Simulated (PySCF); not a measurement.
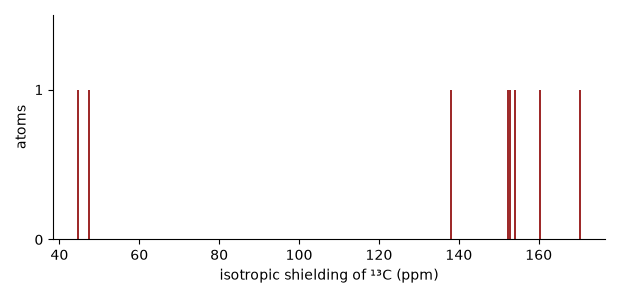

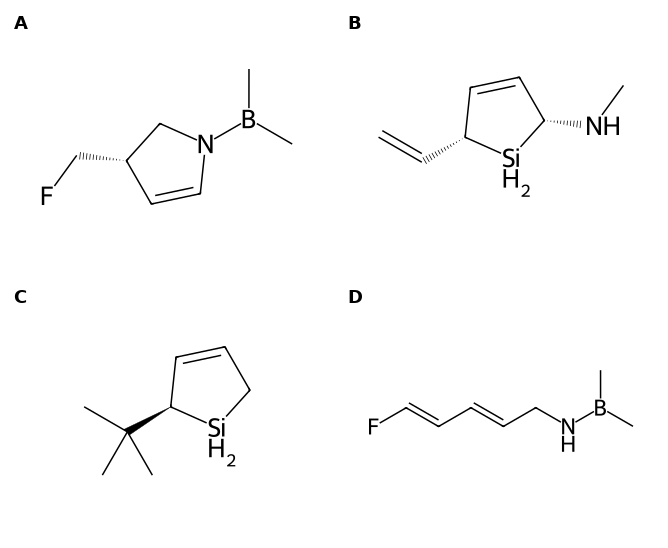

The sticks are computed shieldings of one of the molecules, for one fixed geometry (GFN2-xTB) with near-equal lines merged to their mean. Low shielding means a high chemical shift. Method: GIAO PBE0/pcSseg-1 NMR shielding, non-relativistic, gas phase (PySCF 2.14.0).

**Match the spectrum to a structure.**

C, `CC(C)(C)[C@H]1C=CC[SiH2]1`. Its 8 C atoms give lines at 44.7, 47.5, 138.1, 152.3, 152.8, 154.1, 160.3, 170.2 ppm.

The geometry is semi-empirical. Around B, Si such bond lengths and angles can be off by a tenth of an ångström or more and by several degrees, and values that hang on the shape move with them.

Time and hardware: 4 timed runs behind this (PBE0/pcSseg-1 NMR shielding; inputs of 22 to 25 atoms) needed 40 to 84 s of wall time each, on one thread of various Intel Xeon processors. The hosts were shared with other jobs, which can slow a run.
